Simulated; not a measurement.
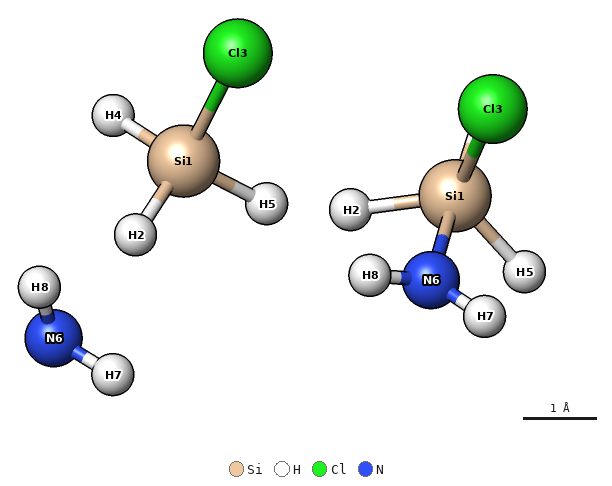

Two geometries of SiNH5Cl (multiplicity 2), drawn at one scale. One is the start of a relaxation, the other its converged end. A ball-and-stick model, seen from a free direction.

Method: UKS revPBE-D4/6-31G*. Set-up: collinear spin; force threshold 0.03 eV/Å; at most 50 steps.

Which geometry has the lower energy?

Answer. The right one is the relaxed one. The run was meant to prepare an end point of a later path (reaction) calculation, from a guessed geometry; whether the relaxed structure still is that end point isn't judged here. The largest move after the best rigid fit is that of H2, 1.61 Å. Largest moves by element: H 1.61 Å, Cl 1.33 Å, N 1.31 Å, Si 0.72 Å. Some distances before and after: Cl3–N6 4.783 → 2.529 Å, Si1–N6 3.732 → 2.012 Å, Si1–Cl3 2.091 → 2.247 Å, Si1–H2 1.475 → 1.505 Å. New bonds form, among them: Si1–N6 (3.73 → 2.01 Å). Bond angles that change, for instance: Cl3–Si1–H4 108.3° → 89.7°, Cl3–Si1–H5 108.1° → 119.2°, H2–Si1–Cl3 108.5° → 119.3°. The energy falls by 5.15 kcal/mol in 37 accepted moves (41 points after the start). The largest force component goes from 0.45 to 0.017 eV/Å. The line search rejected the trial steps at points 3, 13, 19, 31 of the run, counted from 0. The forces were under the threshold at step 2 (counted from 0), but the run went on from there.

Limits of the set-up: the start holds two separate molecules, 2.3 Å apart at their closest, whose relative position is a soft coordinate.

The revPBE-D4/6-31G* relaxation behind this (8 atoms in its input) needed 75 s on 2 threads of Arm Neoverse V1, with a peak memory of 0.16 GiB. Launch command: `dft run input.yaml --threads 2 --pin off --max-ram 3072MiB --backend cpu --events-out ev --progress --plain --runs-dir out`. The host was shared, so the time is rough. The program was a development build.
